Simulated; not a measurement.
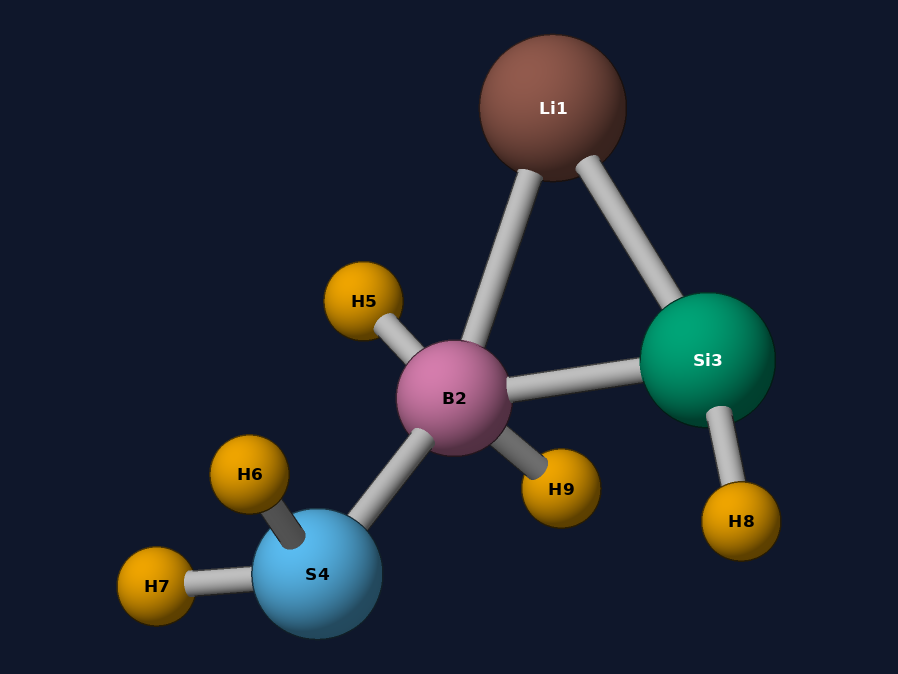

The questions are on Mulliken charges. State: charge +1, singlet. The geometry was computed by an optimisation with PBE0-D4/def2-TZVP. No frequency run is at hand to confirm it as a minimum. Level of theory: RKS PBE0-D4/def2-TZVP.

Give the Mulliken charges atom by atom.

| atom | value (e) |
| --- | --- |
| Li1 | 0.79 |
| B2 | −0.30 |
| Si3 | −0.17 |
| S4 | 0.06 |
| H5 | −0.01 |
| H6 | 0.24 |
| H7 | 0.22 |
| H8 | 0.04 |
| H9 | 0.13 |

Mulliken values depend strongly on the basis set and can even reverse the polarity of a bond.

The PBE0-D4/def2-TZVP run behind this (9 atoms in its input) took 26 s of wall time on 2 threads of Arm Neoverse V2. The host was shared, and the program was a development build.
